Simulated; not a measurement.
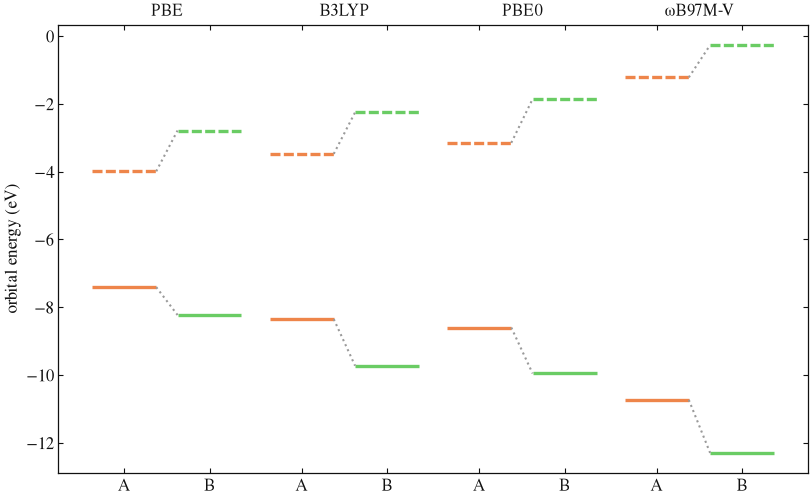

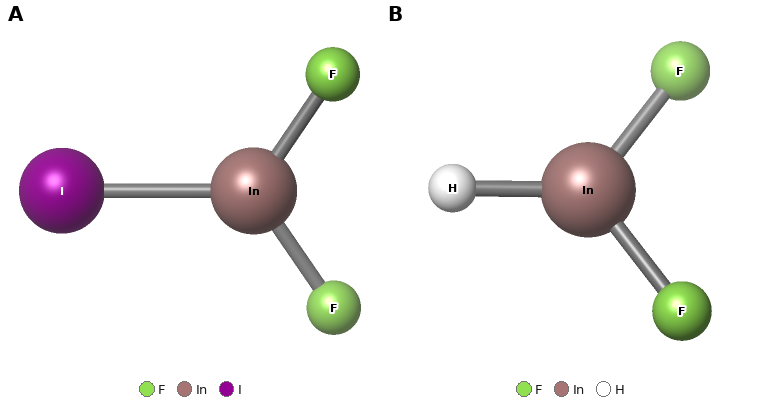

One change: A, InIF₂ (SMILES [F][In]([F])[I]), becomes B, InHF₂ (SMILES [F][InH][F]). I on In is replaced by H. HOMO (solid) and LUMO (dashed) computed in def2-TZVPP at PBE0-D4/def2-TZVP geometries, both minima by their frequencies, gas phase.

What does the change do to HOMO and LUMO?

Answer. PBE: the HOMO falls by 0.82 eV, the LUMO rises by 1.20 eV, and the separation goes from 3.42 to 5.44 eV. B3LYP: the HOMO falls by 1.38 eV, the LUMO rises by 1.23 eV, and the separation goes from 4.88 to 7.48 eV. PBE0: the HOMO falls by 1.36 eV, the LUMO rises by 1.29 eV, and the separation goes from 5.45 to 8.10 eV. ωB97M-V: the HOMO falls by 1.57 eV, the LUMO rises by 0.95 eV, and the separation goes from 9.51 to 12.03 eV.

Do the functionals agree on the effect?

Answer. They agree on the direction for both levels; the HOMO shift lies between −1.57 and −0.82 eV and the LUMO shift between 0.95 and 1.29 eV, while the separations themselves differ by up to 6.6 eV between functionals.

Caveats: core potentials past krypton; spin-orbit coupling is left out, and with In and I it can shift these values.
